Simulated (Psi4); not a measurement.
# HF/aug-cc-pVDZ run of BNH3O (SMILES N[B]O)

Aim: the energy difference between two shapes of BNH3O at HF/aug-cc-pVDZ, from 2 runs. 

The results are computed with Psi4 1.11.

### Step 1. The structure to begin with

The species is BNH3O (6 atoms), meant as a doublet with charge 0. As SMILES, `N[B]O`. The shape is that of a PBE0-D4/def2-TZVP optimisation. This is one conformer, not always the lowest.

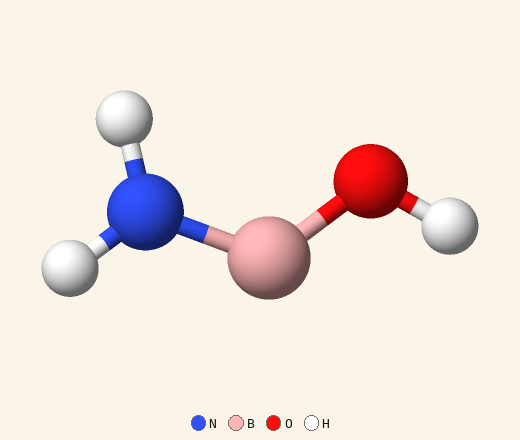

Viewed from a chosen angle; nitrogen blue, boron pink, oxygen red, hydrogen white.

### Step 2. The charge distribution at HF/aug-cc-pVDZ

The input, input.inp:

```
memory 1.6 GB

molecule {
  0 2
  N     -0.781300     0.184600    -0.560400
  B      0.032600    -0.490400     0.341500
  O      1.270200    -0.047100     0.684600
  H     -1.694900    -0.139800    -0.815500
  H     -0.498900     1.042700    -1.012000
  H      1.714300    -0.614000     1.315700
  units angstrom
}

set globals {
  basis     aug-cc-pVDZ
  reference cuhf
  scf_type  pk
}

E, wfn = energy('scf', return_wfn=True)
oeprop(wfn, 'NO_OCCUPATIONS', 'MULTIPOLE(3)', 'QUADRUPOLE', 'MULLIKEN_CHARGES')
```

Command:

```bash
$ psi4 -n 1 input.inp input.out
```

input.out:

```text
[...]
  Running in c1 symmetry.
[...]
  Nuclear repulsion =   61.438460054717602
[...]
  Multiplicity = 2
[...]
  Nalpha       = 12
  Nbeta        = 11
[...]
    Number of basis functions: 96
[...]
   @CUHF iter   1:  -155.63821275024972   -8.43678e-01   6.35727e-03 ADIIS/DIIS
[...]
   @CUHF iter   9:  -155.80450328716404   -1.40583e-07   4.04158e-07 DIIS
[...]
  @S^2 Observed:               0.75000
    Orbital Energies [Eh]
    ---------------------
    Alpha Occupied:
       1A    -20.577395     2A    -15.556318     3A     -7.644122
       4A     -1.373721     5A     -1.163963     6A     -0.769569
       7A     -0.688545     8A     -0.644077     9A     -0.612099
      10A     -0.550174    11A     -0.425564    12A     -0.330200
    Alpha Virtual:
      13A      0.039029    14A      0.047279    15A      0.054703
      16A      0.057538    17A      0.079539    18A      0.097799
      19A      0.108017    20A      0.174232    21A      0.176389
      22A      0.188394    23A      0.194570    24A      0.204295
      25A      0.224650    26A      0.230895    27A      0.241327
[...]
  @CUHF Final Energy:  -155.80450328716404
   => Energetics <=
    Nuclear Repulsion Energy =             61.4384600547176021
    One-Electron Energy =                -334.2607563813563161
    Two-Electron Energy =                 117.0177930394746681
    Total Energy =                       -155.8045032871640387
[...]
 Multipole Moments:
 ------------------------------------------------------------------------------------
     Multipole            Electronic (a.u.)      Nuclear  (a.u.)        Total (a.u.)
 ------------------------------------------------------------------------------------
 L = 1.  Multiply by 2.5417464519 to convert [e a0] to [Debye]
 Dipole X            :          0.6865141           -0.8631956           -0.1766816
 Dipole Y            :         -0.8974911            0.8761906           -0.0213005
 Dipole Z            :          0.9903183           -1.0687507           -0.0784325
 Magnitude           :                                                    0.1944781
 L = 2.  Multiply by 1.3450342976 to convert [e a0^2] to [Debye ang]
 Quadrupole XX       :        -91.8032364           80.0721579          -11.7310785
 Quadrupole XY       :          7.9167246           -9.5554499           -1.6387253
[...]
  Mulliken Charges: (a.u.)
   Center  Symbol    Alpha    Beta     Spin     Total
       1     N     3.55411  3.52606  0.02805 -0.08017
       2     B     2.86678  1.92414  0.94264  0.20908
       3     O     4.26635  4.22485  0.04151 -0.49120
       4     H     0.46974  0.48303 -0.01329  0.04723
       5     H     0.50904  0.49014  0.01890  0.00082
       6     H     0.33398  0.35178 -0.01780  0.31424
   Total alpha = 12.00000, Total beta = 11.00000, Total charge = -0.00000
  Natural Orbital Occupations:
[...]
```

Wall time 2.8 s (1 thread of Intel Xeon 6975P-C (Granite Rapids), shared host); peak memory 0.37 GiB.

Atomic charges (e):

```tsv
atom	Mulliken
N1	-0.080
B2	+0.209
O3	-0.491
H4	+0.047
H5	+0.001
H6	+0.314
```

### Step 3. The distorted shape at the same level

The input, calc.inp:

```
memory 1600 MB

molecule m {
  0 2
  N     -0.768302     0.192455    -0.567069
  B      0.052532    -0.487747     0.312794
  O      1.263837    -0.073813     0.701799
  H     -1.723442    -0.132845    -0.827121
  H     -0.495510     1.017157    -1.024919
  H      1.714874    -0.635890     1.318605
}

set reference cuhf
set scf_type pk

e, wfn = energy("scf/aug-cc-pVDZ", return_wfn=True)
oeprop(wfn, "NO_OCCUPATIONS", "MULTIPOLE(3)", "QUADRUPOLE", "MULLIKEN_CHARGES")
```

Command:

```bash
$ psi4 -i calc.inp -o calc.out -n 1
```

calc.out, cut to the lines that bear on the results:

```text
[...]
  Running in c1 symmetry.
[...]
  Nuclear repulsion =   61.734907925354335
[...]
  Multiplicity = 2
[...]
  Nalpha       = 12
  Nbeta        = 11
[...]
    Number of basis functions: 96
[...]
   @CUHF iter   1:  -155.63588881669477   -8.15964e-01   6.35914e-03 DIIS/ADIIS
[...]
   @CUHF iter   9:  -155.80176813390494   -1.47686e-07   4.17388e-07 DIIS
[...]
  @S^2 Observed:               0.75000
[...]
  @CUHF Final Energy:  -155.80176813390494
   => Energetics <=
    Nuclear Repulsion Energy =             61.7349079253543351
    One-Electron Energy =                -334.8130137763823768
    Two-Electron Energy =                 117.2763377171230843
    Total Energy =                       -155.8017681339049716
[...]
 Multipole Moments:
 ------------------------------------------------------------------------------------
     Multipole            Electronic (a.u.)      Nuclear  (a.u.)        Total (a.u.)
 ------------------------------------------------------------------------------------
 L = 1.  Multiply by 2.5417464519 to convert [e a0] to [Debye]
 Dipole X            :          0.7734203           -0.9169302           -0.1435099
 Dipole Y            :         -0.8457050            0.8494597            0.0037547
 Dipole Z            :          0.9540808           -1.0549576           -0.1008768
 Magnitude           :                                                    0.1754574
 L = 2.  Multiply by 1.3450342976 to convert [e a0^2] to [Debye ang]
 Quadrupole XX       :        -90.8011374           79.3273363          -11.4738011
 Quadrupole XY       :          9.0485106          -10.7293718           -1.6808612
[...]
  Mulliken Charges: (a.u.)
   Center  Symbol    Alpha    Beta     Spin     Total
       1     N     3.55333  3.52627  0.02706 -0.07960
       2     B     2.88448  1.94632  0.93816  0.16920
       3     O     4.24867  4.20383  0.04485 -0.45250
       4     H     0.43968  0.45268 -0.01300  0.10764
       5     H     0.53475  0.51444  0.02031 -0.04919
       6     H     0.33909  0.35646 -0.01738  0.30445
   Total alpha = 12.00000, Total beta = 11.00000, Total charge = -0.00000
  Natural Orbital Occupations:
[...]
```

Wall time 2.8 s (1 thread of Intel Xeon 6975P-C (Granite Rapids), shared host); peak memory 0.38 GiB.

Atomic charges (e):

```tsv
atom	Mulliken
N1	-0.080
B2	+0.169
O3	-0.453
H4	+0.108
H5	-0.049
H6	+0.304
```

### Step 4. Outcome

At HF/aug-cc-pVDZ:

| quantity | value |
| --- | --- |
| first shape: total energy | -155.80450 Eh |
| first shape: dipole moment | 0.49 D |
| first shape: HOMO energy (partly filled) | -8.99 eV |
| first shape: LUMO energy | 0.85 eV |
| first shape: ⟨S²⟩ | 0.750 |
| distorted shape: total energy | -155.80177 Eh |
| distorted shape: dipole moment | 0.45 D |
| distorted shape: HOMO energy (partly filled) | -8.72 eV |
| distorted shape: LUMO energy | 0.87 eV |
| distorted shape: ⟨S²⟩ | 0.750 |
| energy change with the atoms displaced | 0.074 eV |

In words: With the atoms displaced the energy rises by 0.07 eV (7.2 kJ/mol). The first shape isn't relaxed at this level, so the change isn't measured from a minimum.
